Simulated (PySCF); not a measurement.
# CH6BFSi (SMILES CB(F)[SiH3]): levels of theory compared

Wanted: a comparison of 6 runs (MP2/STO-3G, MP2/3-21G, MP2/6-31G*, MP2/6-31+G*, MP2/6-311+G**, MP2/6-311++G(2d,2p)) of CH6BFSi. 

The calculation is run with PySCF 2.14.0.

## (1) The structure to begin with

The species is CH6BFSi (10 atoms), meant as a singlet with charge 0. As SMILES, `CB(F)[SiH3]`. Geometry: relaxed at PBE0-D4/def2-TZVP.

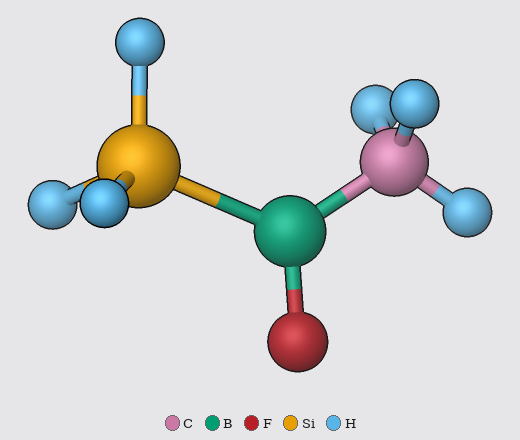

Viewed from a chosen angle; carbon pink, boron teal, fluorine red, silicon amber, hydrogen blue.

## (2) A single-point energy at MP2/STO-3G (run 1)

Input file run.py:

```python
from pyscf import gto, mp

system = gto.M(
    atom='''
C   -0.194700   1.062600  -1.173800
B    0.436400  -0.202200  -0.521600
F    1.334700  -0.902100  -1.212300
Si  -0.009900  -0.900200   1.348500
H   -0.019200   1.937900  -0.537600
H    0.178600   1.270800  -2.178600
H   -1.285200   0.955600  -1.212600
H   -0.585400  -2.272200   1.261900
H   -0.994000  -0.026800   2.045400
H    1.222000  -0.974700   2.183600
''',
    charge=0,
    verbose=4,
    basis='sto-3g',
    max_memory=1860,
)

mf = system.RHF()
mf.conv_tol = 1e-10
mf.kernel()
if not mf.converged:
    mf = mf.newton().run(mf.mo_coeff, mf.mo_occ)

pt = mp.MP2(mf, frozen=8).run()
e_final = pt.e_tot
print('Final energy', e_final)
```

Started as:

```console
OMP_NUM_THREADS=1 python run.py
```

What it wrote:

```text
PySCF version 2.14.0

[... 62 lines left out ...]
converged SCF energy = -448.968767232553
[... 1 line left out ...]
******** <class 'pyscf.mp.mp2.RMP2'> ********
nocc = 12, nmo = 22
frozen orbitals 8
E(RMP2) = -449.119713840909  E_corr = -0.150946608356439
E(SCS-RMP2) = -449.134379085746  E_corr = -0.165611853193372
E_corr(same-spin) = -0.0179123963473326
E_corr(oppo-spin) = -0.133034212009107
Final energy -449.11971384090907
```

It took 2.1 s on 1 thread of AMD EPYC, shared host; peak memory 0.11 GiB.

## (3) The energy at MP2/3-21G (run 2)

Input file mol.xyz:

```xyz
10
CH6BFSi
C     -0.194700     1.062600    -1.173800
B      0.436400    -0.202200    -0.521600
F      1.334700    -0.902100    -1.212300
Si    -0.009900    -0.900200     1.348500
H     -0.019200     1.937900    -0.537600
H      0.178600     1.270800    -2.178600
H     -1.285200     0.955600    -1.212600
H     -0.585400    -2.272200     1.261900
H     -0.994000    -0.026800     2.045400
H      1.222000    -0.974700     2.183600
```

Input file run.py:

```python
# CB(F)[SiH3]
from pyscf import gto, mp

molecule = gto.M(
    atom='mol.xyz',
    max_memory=1860,
    basis='3-21g',
    spin=0,
    charge=0,
    verbose=3,
)

hf = molecule.RHF()
hf.conv_tol = 1e-10
hf.kernel()
if not hf.converged:
    hf = hf.newton().run(hf.mo_coeff, hf.mo_occ)

pt = mp.MP2(hf, frozen=8).run()
e_final = pt.e_tot
print(f'total energy: {e_final:.8f} hartree')
```

Started as:

```console
OMP_NUM_THREADS=1 python run.py
```

What it wrote:

```text
converged SCF energy = -452.034729060305
E(RMP2) = -452.351946880607  E_corr = -0.31721782030147
E(SCS-RMP2) = -452.356804241456  E_corr = -0.32207518115048
total energy: -452.35194688 hartree
```

Run time: 2.1 s. Hardware: 1 thread of AMD EPYC, shared host; peak memory 0.13 GiB.

Runs 3 to 4 aren't shown in full; the table further down has their settings and results.

## (4) A single-point energy at MP2/6-311+G(d,p) (run 5)

Input file calc.py:

```python
from pyscf import gto, mp

molecule = gto.M(
    atom='''
C   -0.194700   1.062600  -1.173800
B    0.436400  -0.202200  -0.521600
F    1.334700  -0.902100  -1.212300
Si  -0.009900  -0.900200   1.348500
H   -0.019200   1.937900  -0.537600
H    0.178600   1.270800  -2.178600
H   -1.285200   0.955600  -1.212600
H   -0.585400  -2.272200   1.261900
H   -0.994000  -0.026800   2.045400
H    1.222000  -0.974700   2.183600
''',
    max_memory=1860,
    spin=0,
    verbose=4,
    basis='6-311+g**',
)

mf = molecule.RHF()
mf.conv_tol = 1e-10
mf.kernel()
if not mf.converged:
    mf = mf.newton().run(mf.mo_coeff, mf.mo_occ)

pt = mp.MP2(mf, frozen=8).run()
e_final = pt.e_tot
print('E = %.10f Eh' % e_final)
```

Started as:

```console
OMP_NUM_THREADS=1 python calc.py
```

What it wrote:

```text
PySCF version 2.14.0

[... 64 lines left out ...]
converged SCF energy = -454.515771239683
[... 1 line left out ...]
******** <class 'pyscf.mp.mp2.RMP2'> ********
nocc = 12, nmo = 124
frozen orbitals 8
E(RMP2) = -455.067134529336  E_corr = -0.551363289652176
E(SCS-RMP2) = -455.069825023638  E_corr = -0.554053783954839
E_corr(same-spin) = -0.124133265724353
E_corr(oppo-spin) = -0.427230023927823
E = -455.0671345293 Eh
```

Run time: 13 s. Hardware: 1 thread of AMD EPYC, shared host; peak memory 0.51 GiB.

## (5) A single-point energy at MP2/6-311++G(2d,2p) (run 6)

Input file input.py:

```python
from pyscf import gto, mp

mol = gto.M(
    atom=[
    ('C', (-0.194700, 1.062600, -1.173800)),
    ('B', (0.436400, -0.202200, -0.521600)),
    ('F', (1.334700, -0.902100, -1.212300)),
    ('Si', (-0.009900, -0.900200, 1.348500)),
    ('H', (-0.019200, 1.937900, -0.537600)),
    ('H', (0.178600, 1.270800, -2.178600)),
    ('H', (-1.285200, 0.955600, -1.212600)),
    ('H', (-0.585400, -2.272200, 1.261900)),
    ('H', (-0.994000, -0.026800, 2.045400)),
    ('H', (1.222000, -0.974700, 2.183600)),
],
    verbose=4,
    basis='6-311++g(2d,2p)',
    spin=0,
    max_memory=1860,
)

calc0 = mol.RHF()
calc0.conv_tol = 1e-10
calc0.kernel()
if not calc0.converged:
    calc0 = calc0.newton().run(calc0.mo_coeff, calc0.mo_occ)

pt = mp.MP2(calc0, frozen=8).run()
etot = pt.e_tot
print(f'total energy: {etot:.8f} hartree')
```

Started as:

```console
OMP_NUM_THREADS=1 python input.py
```

What it wrote:

```text
PySCF version 2.14.0

[... 66 lines left out ...]
converged SCF energy = -454.528111819744
[... 1 line left out ...]
******** <class 'pyscf.mp.mp2.RMP2'> ********
nocc = 12, nmo = 168
frozen orbitals 8
E(RMP2) = -455.119804359218  E_corr = -0.591692539474028
E(SCS-RMP2) = -455.122294760441  E_corr = -0.594182940696772
E_corr(same-spin) = -0.133670892313917
E_corr(oppo-spin) = -0.458021647160111
total energy: -455.11980436 hartree
```

It took 28 s on 1 thread of AMD EPYC, shared host; peak memory 1.3 GiB.

## (6) All runs side by side

```
run                              level  energy (Eh)  dipole moment (D) of the reference  HOMO energy (eV)  LUMO energy (eV)  wall time
  1                         MP2/STO-3G  -449.119714                                0.63             -8.54              7.44      2.1 s
  2                          MP2/3-21G  -452.351947                                1.39            -11.00              2.75      2.1 s
  3   MP2/6-31G* (spherical functions)  -454.891858                                1.29            -10.97              2.79      3.9 s
  4  MP2/6-31+G* (spherical functions)  -454.906574                                1.43            -11.11              1.33      5.4 s
  5                      MP2/6-311+G**  -455.067135                                1.47            -11.11              1.27       13 s
  6                MP2/6-311++G(2d,2p)  -455.119804                                1.45            -11.09              1.06       28 s
```

## (7) Results

| quantity | value |
| --- | --- |
| run 6: total energy | -455.11980 Eh |
| run 6: dipole moment (Hartree–Fock density) | 1.45 D |
| run 6: HOMO energy (Hartree–Fock orbitals) | -11.09 eV |
| run 6: LUMO energy (Hartree–Fock orbitals) | 1.06 eV |
| run 6: HOMO–LUMO gap (Hartree–Fock orbitals) | 12.16 eV |
| run 6: correlation energy (8 core orbitals frozen) | -591.7 mEh |

In words: In run 1 the basis is minimal, so the values are rough. All runs together took 55 s, the longest 28 s.
